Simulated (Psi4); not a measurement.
CH7BSi2: single-point calculation

- system: CH7BSi2
- method: r2SCAN/def2-SVP, RKS, dispersion D4 (Psi4 1.11)

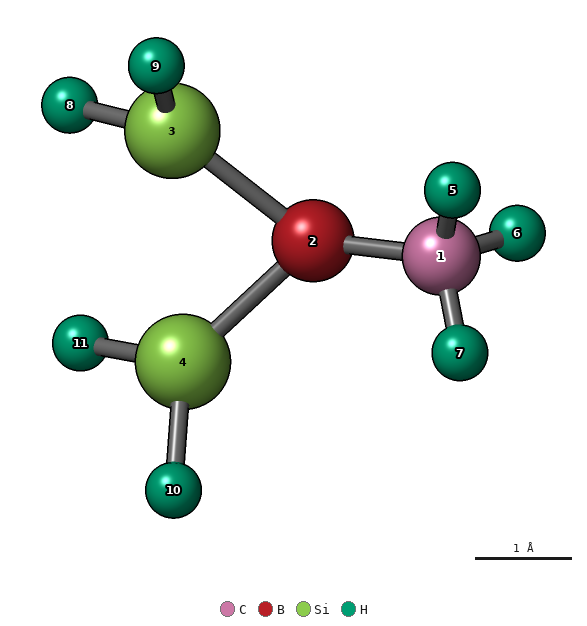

*The structure (ball-and-stick view, seen at a tilt; atoms are numbered from 1 in the order of the input).*

Bond lengths as drawn: B–C 1.57 Å, B–Si 1.91 Å, C–H 1.09 to 1.10 Å and H–Si 1.27 to 1.49 Å.

## Key numbers

```tsv
quantity	value
outcome	converged
total energy	−645.730459 hartree
dispersion energy	−0.002140 hartree
basis functions	99
HOMO	−5.81 eV
LUMO	−2.11 eV
dipole moment	0.48 D
hardware	1 thread of Intel Xeon @ 2.90GHz (Ice Lake), 64 GiB of memory available, shared host
wall time	23 s
peak memory	0.91 GiB
```

## Input (calc.py)
```python
import psi4

psi4.set_memory(1600000000)
psi4.set_num_threads(1)
psi4.set_output_file('output.dat', False)

mol = psi4.geometry("""
0 1
C     -0.25550609     3.43830944     0.52939166
B     -0.60831796     0.50828908     0.30999445
Si     0.27871949    -2.12145379     2.60790142
Si     0.64060204    -1.80832617    -2.15080691
H      0.55613128     4.05870653     2.32330867
H     -2.15921619     4.26147414     0.43792891
H      0.81200020     4.27829270    -1.02490808
H     -0.66236412    -4.75327536     2.43329073
H      1.65710084    -1.84323886     4.54271263
H      2.58456330    -1.20342484    -4.09306742
H     -0.28819835    -4.43183295    -2.46336761
units au
symmetry c1
""")

psi4.set_options({
    'basis': 'def2-SVP',
})

energy_value, wavefunction = psi4.energy('r2scan-d4', molecule=mol, return_wfn=True)
print(f'total energy {energy_value:.8f} hartree = {energy_value * 27.211386:.5f} eV')
```

Run as:
```bash
python calc.py
```

## The program's output
```
Psi4 1.11 release

   => Loading Basis Set <=

    Name: DEF2-SVP
    Role: ORBITAL
    Keyword: BASIS

   => R2SCAN-D4(BJ,EEQ)ATM: Empirical Dispersion <=

        a1 =       0.515592
        a2 =       5.773429
       alp =      16.000000
        s6 =       1.000000
        s8 =       0.601875
        s9 =       1.000000
        ga =       3.000000
        gc =       2.000000
        wf =       6.000000

         ---------------------------------------------------------
                                   SCF
                              RKS Reference
                        1 Threads,   1525 MiB Core
         ---------------------------------------------------------

  ==> Geometry <==

    Molecular point group: c1
    Full point group: C1

    Geometry (in Bohr), charge = 0, multiplicity = 1:

       Center              X                  Y                   Z               Mass
    ------------   -----------------  -----------------  -----------------  -----------------
         C           -0.470300128140     4.167436132430     0.241935431339    12.000000000000
         B           -0.823111998140     1.237415772430     0.022538221339    11.009305360000
         SI           0.063925451860    -1.392327097570     2.320445191339    27.976926534650
         SI           0.425808001860    -1.079199477570    -2.438263138661    27.976926534650
         H            0.341337241860     4.787833222430     2.035852441339     1.007825032230
         H           -2.374010228140     4.990600832430     0.150472681339     1.007825032230
         H            0.597206161860     5.007419392430    -1.312364308661     1.007825032230
         H           -0.877158158140    -4.024148667570     2.145834501339     1.007825032230
         H            1.442306801860    -1.114112167570     4.255256401339     1.007825032230
         H            2.369769261860    -0.474298147570    -4.380523648661     1.007825032230
         H           -0.502992388140    -3.702706257570    -2.750823838661     1.007825032230

  Running in c1 symmetry.

  Rotational constants: A =      0.15203  B =      0.13535  C =      0.07515 [cm^-1]
  Rotational constants: A =   4557.80326  B =   4057.78828  C =   2252.98353 [MHz]
  Nuclear repulsion =  182.587751145493343

  Charge       = 0
  Multiplicity = 1
  Electrons    = 46
  Nalpha       = 23
  Nbeta        = 23

  ==> Algorithm <==

  SCF Algorithm Type is DF.
  DIIS enabled.
  MOM disabled.
  Fractional occupation disabled.
  Guess Type is SAD.
  Energy threshold   = 1.00e-06
  Density threshold  = 1.00e-06
  Integral threshold = 1.00e-12

  ==> Primary Basis <==

  Basis Set: DEF2-SVP
    Blend: DEF2-SVP
    Number of shells: 49
    Number of basis functions: 99
    Number of Cartesian functions: 103
    Spherical Harmonics?: true
    Max angular momentum: 2

  ==> DFT Potential <==

   => LibXC <=

    Version 7.1.2

   => Composite Functional: R2SCAN-D4BJEEQATM <=

    r2SCAN Meta-GGA XC Functional  (0.1021/acs.jpclett.0c02405)

    Deriv               =              1
    GGA                 =           TRUE
    Meta                =           TRUE

    Exchange Hybrid     =          FALSE
    MP2 Hybrid          =          FALSE

   => Exchange Functionals <=

    1.0000   XC_MGGA_X_R2SCAN

   => Correlation Functionals <=

    1.0000   XC_MGGA_C_R2SCAN

   => LibXC Density Thresholds  <==

    XC_MGGA_C_R2SCAN:  1.00E-15
    XC_MGGA_X_R2SCAN:  1.00E-11

   => Molecular Quadrature <=

    Radial Scheme          =       TREUTLER
    Pruning Scheme         =           NONE
    Nuclear Scheme         =       TREUTLER

    Blocking Scheme        =         OCTREE
    BS radius alpha        =              1
    Pruning alpha          =              1
    Radial Points          =             75
    Spherical Points       =            302
    Total Points           =         235641
    Total Blocks           =           1802
    Max Points             =            256
    Max Functions          =             97
    Weights Tolerance      =       1.00E-15

   => Loading Basis Set <=

    Name: (DEF2-SVP AUX)
    Role: JKFIT
    Keyword: DF_BASIS_SCF

  ==> Integral Setup <==

  DFHelper Memory: AOs need 0.042 GiB; user supplied 0.042 GiB.
  SCF_SUBTYPE=INCORE selected. In-core MEM_DF algorithm will be used.
  Using in-core AOs.

  ==> MemDFJK: Density-Fitted J/K Matrices <==

    J tasked:                   Yes
    K tasked:                    No
    wK tasked:                   No
    Memory [MiB]:                43
    Algorithm:                 Core
    Schwarz Cutoff:           1E-12
    Mask sparsity (%):       2.4691
    Fitting Condition:        1E-10

   => Auxiliary Basis Set <=

  Basis Set: (DEF2-SVP AUX)
    Blend: DEF2-UNIVERSAL-JKFIT
    Number of shells: 168
    Number of basis functions: 532
    Number of Cartesian functions: 628
    Spherical Harmonics?: true
    Max angular momentum: 4

  Cached 50.0% of DFT collocation blocks in 0.632 [GiB].

  Minimum eigenvalue in the overlap matrix is 2.9115646660E-03.
  Reciprocal condition number of the overlap matrix is 5.0798061642E-04.
    Using symmetric orthogonalization.

  ==> Pre-Iterations <==

  SCF Guess: Superposition of Atomic Densities via on-the-fly atomic UHF (no occupation information).

   -------------------------
    Irrep   Nso     Nmo
   -------------------------
     A         99      99
   -------------------------
    Total      99      99
   -------------------------

  ==> Iterations <==

                           Total Energy        Delta E     RMS |[F,P]|

   @DF-RKS iter SAD:  -645.36019039531982   -6.45360e+02   0.00000e+00
   @DF-RKS iter   1:  -645.26539353972703    9.47969e-02   8.45145e-03 DIIS/ADIIS
   @DF-RKS iter   2:  -643.86915965028413    1.39623e+00   1.51801e-02 DIIS/ADIIS
   @DF-RKS iter   3:  -645.70954531478685   -1.84039e+00   1.53459e-03 DIIS/ADIIS
   @DF-RKS iter   4:  -645.71337213349409   -3.82682e-03   1.39397e-03 DIIS/ADIIS
   @DF-RKS iter   5:  -645.72990696213662   -1.65348e-02   2.61198e-04 DIIS/ADIIS
   @DF-RKS iter   6:  -645.73035079302349   -4.43831e-04   1.06640e-04 DIIS/ADIIS
   @DF-RKS iter   7:  -645.73045100673880   -1.00214e-04   2.95230e-05 DIIS
   @DF-RKS iter   8:  -645.73045771508293   -6.70834e-06   1.12905e-05 DIIS
   @DF-RKS iter   9:  -645.73045873222145   -1.01714e-06   1.89962e-06 DIIS
   @DF-RKS iter  10:  -645.73045875930472   -2.70833e-08   4.97658e-07 DIIS
  Energy and wave function converged.

  ==> Post-Iterations <==

   Electrons on quadrature grid:
      Ntotal   =   45.9999937102 ; deviation = -6.290e-06

    Orbital Energies [Eh]
    ---------------------

    Doubly Occupied:

       1A    -65.812959     2A    -65.798222     3A    -10.033012
       4A     -6.632433     5A     -5.206671     6A     -5.199574
       7A     -3.553782     8A     -3.550310     9A     -3.548542
      10A     -3.546222    11A     -3.543069    12A     -3.541017
      13A     -0.661132    14A     -0.557925    15A     -0.476050
      16A     -0.405932    17A     -0.373881    18A     -0.372453
      19A     -0.360797    20A     -0.315422    21A     -0.311329
      22A     -0.230666    23A     -0.213414

    Virtual:

      24A     -0.077634    25A     -0.058120    26A      0.016115
      27A      0.028111    28A      0.061706    29A      0.081336
      30A      0.090626    31A      0.114692    32A      0.140459
      33A      0.144894    34A      0.178500    35A      0.194747
      36A      0.227336    37A      0.252186    38A      0.265283
      39A      0.301182    40A      0.318201    41A      0.337059
      42A      0.348167    43A      0.358972    44A      0.407905
      45A      0.456001    46A      0.461954    47A      0.466241
      48A      0.497122    49A      0.514906    50A      0.517791
      51A      0.542107    52A      0.563357    53A      0.574405
      54A      0.582298    55A      0.605032    56A      0.646380
      57A      0.665959    58A      0.700587    59A      0.712296
      60A      0.723716    61A      0.733390    62A      0.758429
      63A      0.773813    64A      0.873519    65A      0.876821
      66A      0.904544    67A      0.991474    68A      1.037186
      69A      1.108064    70A      1.135477    71A      1.329448
      72A      1.362823    73A      1.428677    74A      1.471934
      75A      1.530195    76A      1.546329    77A      1.553712
      78A      1.563488    79A      1.580987    80A      1.585987
      81A      1.661793    82A      1.663650    83A      1.779047
      84A      1.819512    85A      1.839473    86A      1.886946
      87A      1.966037    88A      2.027799    89A      2.066752
      90A      2.111234    91A      2.192563    92A      2.266302
      93A      2.368989    94A      2.434530    95A      2.532784
      96A      2.536782    97A      2.772839    98A      3.009964
      99A      3.026031

    Final Occupation by Irrep:
              A
    DOCC [    23 ]
    NA   [    23 ]
    NB   [    23 ]

  @DF-RKS Final Energy:  -645.73045875930472

   => Energetics <=

    Nuclear Repulsion Energy =            182.5877511454933426
    One-Electron Energy =               -1253.6494353787570617
    Two-Electron Energy =                 479.1534246735649845
    DFT Exchange-Correlation Energy =     -53.8200595269115780
    Empirical Dispersion Energy =          -0.0021396726944366
    VV10 Nonlocal Energy =                  0.0000000000000000
    Total Energy =                       -645.7304587593047245

Computation Completed

Properties will be evaluated at   0.000000,   0.000000,   0.000000 [a0]

Properties computed using the SCF density matrix

 Multipole Moments:

 ------------------------------------------------------------------------------------
     Multipole            Electronic (a.u.)      Nuclear  (a.u.)        Total (a.u.)
 ------------------------------------------------------------------------------------

 L = 1.  Multiply by 2.5417464519 to convert [e a0] to [Debye]
 Dipole X            :         -0.8413093            0.9153663            0.0740570
 Dipole Y            :         -1.9315137            2.0609118            0.1293981
 Dipole Z            :          0.0554179            0.0585567            0.1139745
 Magnitude           :                                                    0.1876659

 ------------------------------------------------------------------------------------

	total time  =         22 seconds =       0.37 minutes
```

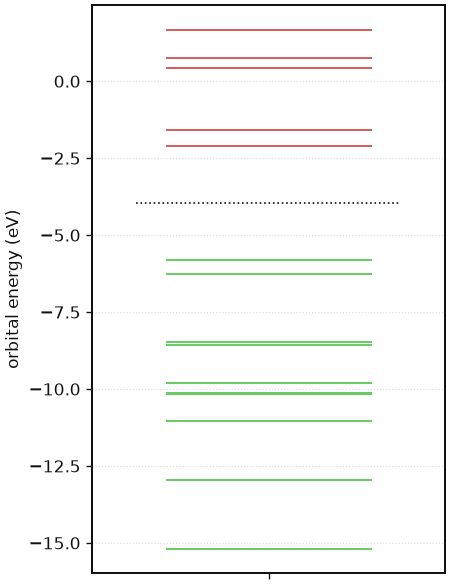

*Orbital energies near the frontier; the dotted line parts filled from empty levels, and levels within 0.02 eV of each other stand side by side.*

Highest filled −5.81 eV, lowest empty −2.11 eV, 3.70 eV apart.
